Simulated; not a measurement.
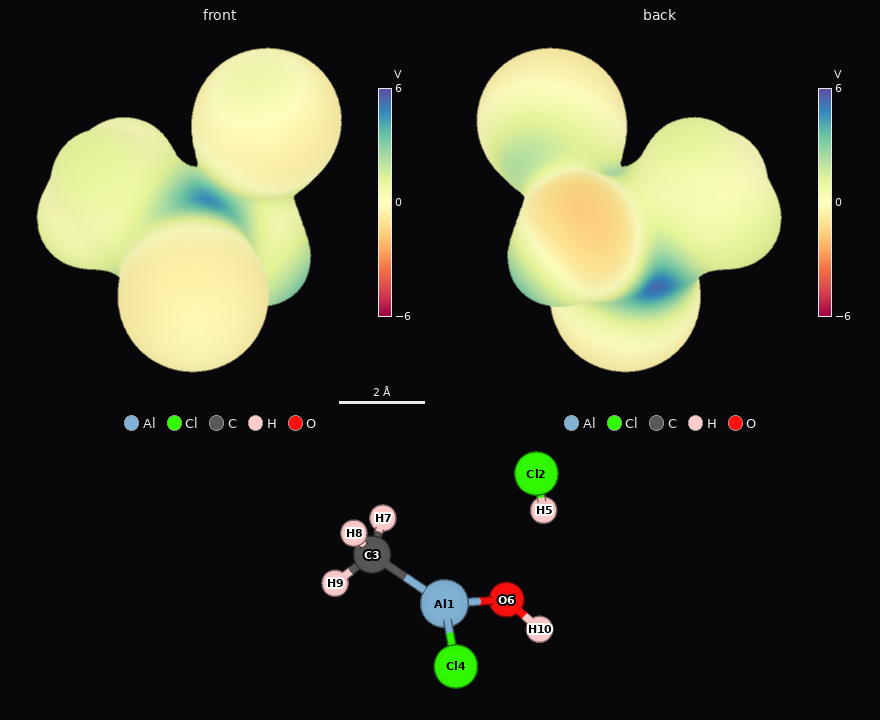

CH$_{4}$AlClO···HCl. The electrostatic potential painted on the density surface at 0.004 e/bohr³, seen from the front and from behind; red is negative and blue positive. The bare structure is drawn below in the same view.

Not at a stationary point (largest force 1.9 eV/Å).

Method: RKS PBE0-D4/def2-SVP.

```tsv
atom	x (Å)	y (Å)	z (Å)
Al	-0.6370	0.5014	0.1056
Cl	2.5462	-0.1491	1.4700
C	-0.1198	-0.1011	-1.6485
Cl	-1.1711	2.4724	0.6171
H	1.4469	-0.7911	1.7972
O	-0.7842	-0.7336	1.4195
H	0.3414	-1.0983	-1.5746
H	0.5904	0.5828	-2.1381
H	-1.0046	-0.1868	-2.3008
H	-1.2081	-0.4966	2.2526
```

Q: Describe the electrostatic potential map.

A: The most negative region (about −1.6 V) lies over O6, the most positive (about +4.8 V) over Al1. Cl2 shows a σ-hole: about +0.6 V at the tip opposite its bond, against about −0.4 V on its flanks. O6 is a likely acceptor of a hydrogen bond.

Run time: the PBE0-D4/def2-SVP relaxation behind this (10 atoms in its input) took 27 s (wall time) on 2 threads of Arm Neoverse V2, with a peak memory of 0.24 GiB. The host was shared with other jobs. The program was a development build.
